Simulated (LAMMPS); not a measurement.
# How 85GeO₂–15Li₂O (mol %) glass is made in a simulation

78 atoms are held at 4000 K as a melt and then, over the shaded 123.3 ps, cooled to 300 K at 30 K/ps at fixed volume, with the pair potential of Pedone and co-workers (2006) in LAMMPS; after 10 ps more at zero pressure the cell has 3.58 g/cm³. Dots are single snapshots, and so few atoms make the temperature jump about.

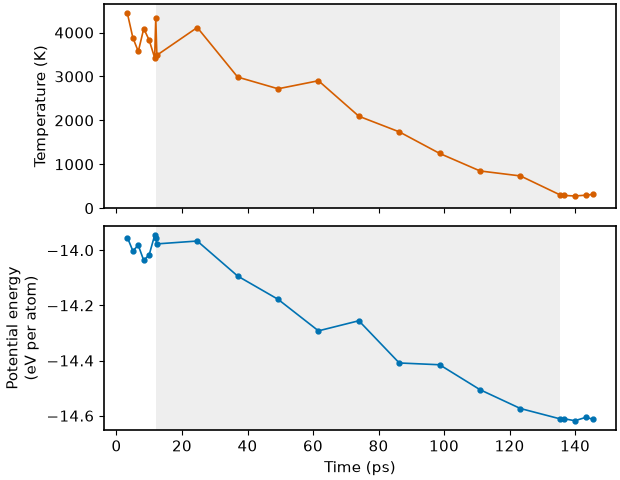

From the melt to the end the potential energy falls by 0.62 eV per atom. Atoms that swing about fixed places lose 3/2 k_B of it for each kelvin, 0.46 eV from the mean 3855 K of the melt to 296 K; the other 0.16 eV goes with the change of structure, and with the wider swings of a melt. 30 K/ps is 3 × 10¹³ K/s, far faster than bulk samples can be quenched.

Run time: 29 s on 1 thread of Arm Neoverse V1, shared host (LAMMPS, preparing the cell, Li4Ge11O24, 78 atoms).
